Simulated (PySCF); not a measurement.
**NMR shielding calculation of C13H22O3**

C13H22O3, computed with GIAO BHandHLYP/6-31G* NMR shielding, non-relativistic, gas phase (PySCF 2.14.0).

The geometry comes from this level: GFN2-xTB. Figures and captions count atoms from 1; the log counts them from 0 in places.

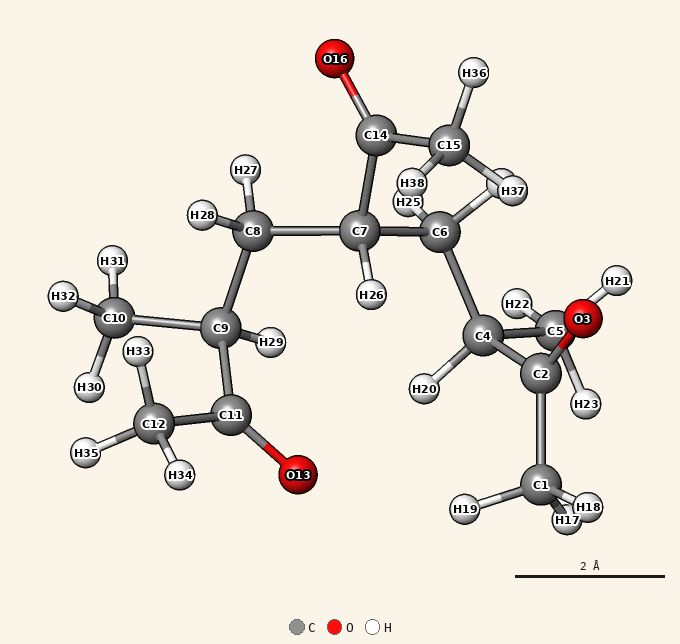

Fig. 1: The structure as given in the input (ball-and-stick view, seen at a tilt; atoms are numbered from 1 in the order of the input). Bond lengths as drawn: C–C 1.50 to 1.54 Å, C–H 1.09 Å and C–O 1.21 Å.

**Input file**
```
{"job": {"xc": "BHandHLYP", "basis": "6-31G*", "kind": "nmr", "pop": false}, "charge": 0, "multiplicity": 1}
C     -2.343967     2.390944     0.388725
C     -2.349599     0.892377     0.458067
O     -2.794421     0.278340     1.398242
C     -1.748146     0.203855    -0.759346
C     -2.872892    -0.018550    -1.777301
C     -1.119164    -1.138345    -0.373821
C      0.101513    -1.006956     0.563626
C      1.443737    -1.098537    -0.170238
C      1.764585     0.087540    -1.091865
C      3.103670    -0.142157    -1.793477
C      1.752101     1.383210    -0.300837
C      2.926720     1.640598     0.601610
O      0.838631     2.170328    -0.394553
C      0.004682    -2.157161     1.563854
C     -0.805897    -1.850425     2.789774
O      0.531429    -3.223766     1.366807
H     -2.822422     2.727481    -0.527730
H     -2.850298     2.818443     1.249882
H     -1.308882     2.729066     0.359908
H     -1.001225     0.870731    -1.193029
H     -3.651379    -0.644813    -1.346604
H     -2.482609    -0.513166    -2.663972
H     -3.317010     0.926593    -2.079920
H     -1.891558    -1.732423     0.121614
H     -0.821669    -1.678982    -1.273718
H      0.032623    -0.062526     1.110463
H      1.451810    -2.015666    -0.762441
H      2.236535    -1.197614     0.575632
H      0.981215     0.163916    -1.852244
H      3.368771     0.716660    -2.406555
H      3.030826    -1.013153    -2.440634
H      3.899665    -0.321935    -1.075745
H      3.212535     0.743927     1.143354
H      2.687027     2.438391     1.300234
H      3.772709     1.956229    -0.006541
H     -1.073643    -2.766302     3.309660
H     -1.695721    -1.281038     2.531644
H     -0.200620    -1.234465     3.454109
```

The first line tells a small driver script what to run in PySCF; the rest is the geometry in Å.

Run as:
```bash
OMP_NUM_THREADS=1 python <driver script> task.json out
```

**What the program printed**
```
coarse grid: 31016 points
cycle   1  E = -733.5852828294  dE =  2.757e+00  |g| = 1.286e+00  |ddm| = 5.482e+00
cycle   2  E = -733.2578454131  dE =  3.274e-01  |g| = 1.909e+00  |ddm| = 2.655e+00
cycle   3  E = -733.9382735532  dE = -6.804e-01  |g| = 1.290e-01  |ddm| = 1.757e+00
cycle   4  E = -733.9421152043  dE = -3.842e-03  |g| = 6.262e-02  |ddm| = 1.928e-01
cycle   5  E = -733.9431355816  dE = -1.020e-03  |g| = 1.118e-02  |ddm| = 7.699e-02
cycle   6  E = -733.9431616669  dE = -2.609e-05  |g| = 6.600e-03  |ddm| = 1.612e-02
cycle   7  E = -733.9431708674  dE = -9.200e-06  |g| = 2.370e-03  |ddm| = 8.524e-03
final grid: 297512 points
cycle   8  E = -733.8631945366  dE = -5.073e-05  |g| = 6.030e-03  |ddm| = 3.313e-02
cycle   9  E = -733.8631948314  dE = -2.948e-07  |g| = 6.465e-03  |ddm| = 1.151e-02
cycle  10  E = -733.8632038146  dE = -8.983e-06  |g| = 1.225e-03  |ddm| = 5.904e-03
cycle  11  E = -733.8632041025  dE = -2.879e-07  |g| = 2.254e-04  |ddm| = 1.069e-03
cycle  12  E = -733.8632041143  dE = -1.180e-08  |g| = 6.078e-05  |ddm| = 3.122e-04
cycle  13  E = -733.8632041154  dE = -1.032e-09  |g| = 2.066e-05  |ddm| = 1.006e-04
cycle  14  E = -733.8632041155  dE = -1.328e-10  |g| = 1.107e-05  |ddm| = 2.992e-05
```

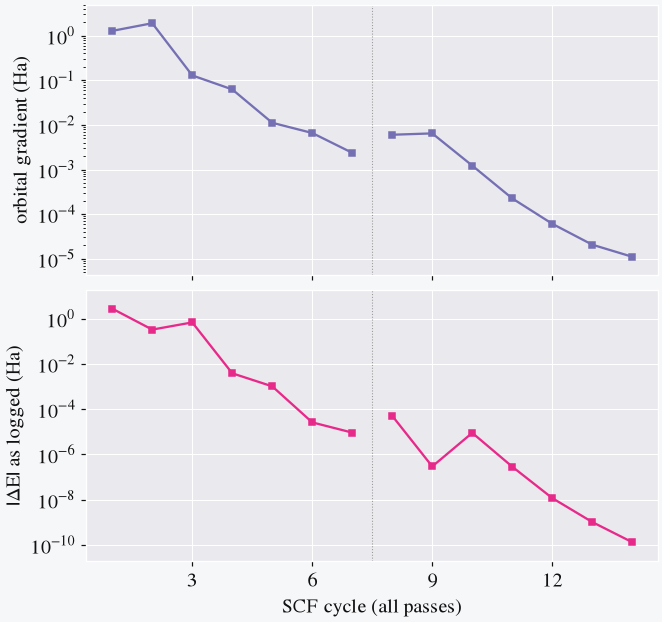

Fig. 2: Convergence of the self-consistent field: orbital gradient and size of the energy change against the SCF cycle. The dotted line marks the change from a coarse to the final integration grid. The first 7 cycles use a coarse grid, the final grid takes over at cycle 8, and the field converges after 14 cycles in all.

```
converged SCF energy = -733.8632041155

GIAO shielding tensors (ppm)
atom      isotropic    diamagn.    paramagn.     s11        s22        s33       span
  0 C      167.675     255.351     -87.676    146.872    156.346    199.808     52.936
  1 C      -11.220     248.843    -260.063    -84.078    -67.904    118.322    202.400
  2 O     -243.297     402.650    -645.947   -761.865   -348.814    380.789   1142.655
  3 C      152.037     252.431    -100.394    134.830    149.001    172.278     37.448
  4 C      176.154     246.985     -70.830    164.481    168.528    195.453     30.973
  5 C      160.944     248.567     -87.623    139.451    161.503    181.879     42.428
  6 C      150.905     252.027    -101.122    138.115    147.649    166.953     28.838
  7 C      157.680     248.050     -90.369    145.007    155.456    172.578     27.571
  8 C      151.897     251.251     -99.354    136.885    144.383    174.422     37.537
  9 C      177.281     247.518     -70.237    166.991    171.161    193.691     26.700
 10 C      -12.043     246.758    -258.801    -85.514    -66.924    116.310    201.824
 11 C      173.151     255.003     -81.852    158.691    164.296    196.465     37.774
 12 O     -273.634     405.304    -678.939   -802.463   -360.081    341.641   1144.104
 13 C       -5.684     249.529    -255.213    -82.833    -51.360    117.140    199.973
 14 C      169.642     255.009     -85.367    150.937    158.171    199.819     48.883
 15 O     -238.397     399.744    -638.142   -748.983   -348.714    382.505   1131.488
 16 H       30.212      31.486      -1.274     26.529     30.888     33.219      6.690
 17 H       30.907      30.152       0.756     27.331     29.062     36.328      8.997
 18 H       29.462      32.862      -3.400     25.102     30.088     33.197      8.095
 19 H       28.863      37.351      -8.488     23.299     30.509     32.781      9.483
 20 H       31.752      30.638       1.113     27.671     30.307     37.277      9.606
 21 H       31.533      31.118       0.414     27.270     30.094     37.234      9.963
 22 H       31.325      30.784       0.542     26.467     30.065     37.444     10.977
 23 H       30.453      35.898      -5.445     27.159     30.763     33.436      6.276
 24 H       31.645      36.241      -4.596     27.314     32.839     34.782      7.469
 25 H       30.940      39.768      -8.828     28.936     30.521     33.362      4.426
 26 H       30.519      35.830      -5.312     26.174     30.981     34.401      8.226
 27 H       31.024      36.303      -5.278     26.720     31.335     35.018      8.298
 28 H       30.059      36.830      -6.770     25.849     30.310     34.019      8.170
 29 H       31.359      30.410       0.950     27.293     28.695     38.090     10.797
 30 H       31.352      30.796       0.556     26.991     29.677     37.390     10.399
 31 H       31.377      31.536      -0.159     28.170     30.268     35.692      7.523
 32 H       30.401      33.420      -3.019     26.882     31.591     32.730      5.848
 33 H       30.926      30.764       0.161     27.367     29.625     35.785      8.418
 34 H       30.641      30.034       0.608     26.221     30.634     35.069      8.848
 35 H       31.029      29.763       1.265     27.328     28.927     36.831      9.503
 36 H       29.117      32.917      -3.800     23.444     30.347     33.560     10.115
 37 H       31.139      32.126      -0.987     28.092     30.541     34.782      6.690
```

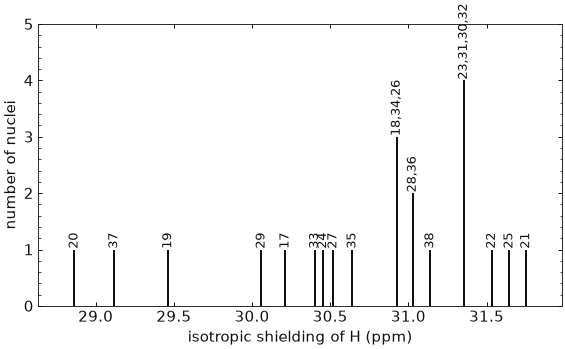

Fig. 3: Isotropic shieldings of the hydrogen nuclei in this fixed geometry, labelled by atom number; shielding grows to the right, so chemical shift grows to the left. The least shielded is H20 (28.9 ppm), the most shielded H21 (31.8 ppm).

**Key numbers**

- outcome: converged
- total energy: −733.863204 hartree
- HOMO: −8.19 eV
- LUMO: 0.85 eV
- dipole moment: 3.76 D
- isotropic shielding, C: −12.0 to 177.3 ppm
- isotropic shielding, O: −273.6 to −238.4 ppm
- isotropic shielding, H: 28.9 to 31.8 ppm
- hardware: 1 CPU thread, shared host
- wall time: 2 min
- peak memory: 1.6 GiB

Hardware: one thread of Arm Neoverse V2. The machine was shared with other jobs.
